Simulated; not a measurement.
Consider C$_{4}$H$_{4}$BrNS (SMILES Sc1cc[nH]c1Br).

Input

```
crystal:
  periodic: [false, false, false]
  atoms:
    - symbol: C
      position_ang: [0.028297, -0.579864, 1.980376]
    - symbol: C
      position_ang: [-0.600616, -0.744030, 0.706613]
    - symbol: C
      position_ang: [-0.015723, -1.827745, 0.083467]
    - symbol: C
      position_ang: [0.975025, -1.594930, 2.078727]
    - symbol: Br
      position_ang: [2.166563, -1.993938, 3.453066]
    - symbol: "N"
      position_ang: [0.943832, -2.334137, 0.930265]
    - symbol: S
      position_ang: [-0.381241, 0.594306, 3.228694]
    - symbol: H
      position_ang: [0.538291, 1.535092, 2.901273]
    - symbol: H
      position_ang: [-1.399714, -0.119202, 0.311678]
    - symbol: H
      position_ang: [-0.201713, -2.284304, -0.886735]
    - symbol: H
      position_ang: [1.540219, -3.132659, 0.749262]
basis:
  gaussian: {orbitals: def2-SVPD}
hamiltonian: {xc: pbe0}
output: {forces: true, orbitals: {seedname: orbitals}}
```

Launched as:

```sh
dft run input.yaml --threads 2 --pin off --max-ram 5220MiB --events-out events.jsonl --progress --plain --runs-dir runs
```

Geometry: r2SCAN-D4/def2-SVP.

The calculation used isolated molecule in a Gaussian basis; Kohn-Sham density functional theory, functional PBE0.

> Predict the electron density and electron localisation function between the atoms.

C–N (1.37 Å): ρ is about 2.3 e/Å³ halfway; the ELF peaks at about 0.90 between the atoms: a covalent bond.
C–C (1.38 Å): the density is about 2.1 e/Å³ at the midpoint; the ELF peaks at about 0.95 between the atoms: a covalent bond.
C–S (1.76 Å): ρ is about 1.3 e/Å³ halfway; the ELF peaks at about 0.95 between the atoms, as expected for a shared electron pair.
C–Br (1.86 Å): the density is about 1.2 e/Å³ at the midpoint; the ELF peaks at about 0.90 between the atoms: localised, covalent bonding.

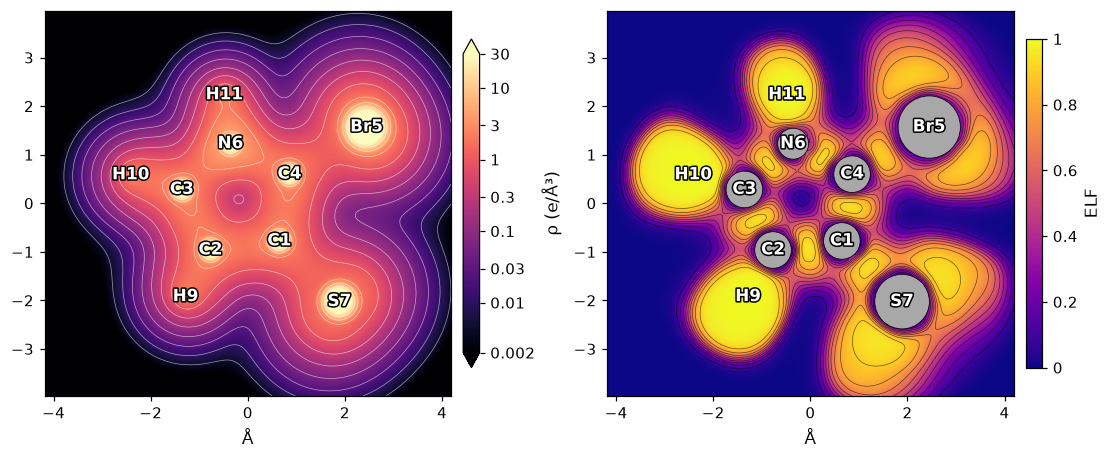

Computed electron density and electron localisation function on the plane of atoms C1, C2 and C3, in this order. Grey discs cover the atomic cores in the ELF map. 

Time and hardware: the run behind this (11 atoms in its input) took 9.9 s of wall time on 2 threads of Arm Neoverse V2. The host was shared, and the program was a development build.
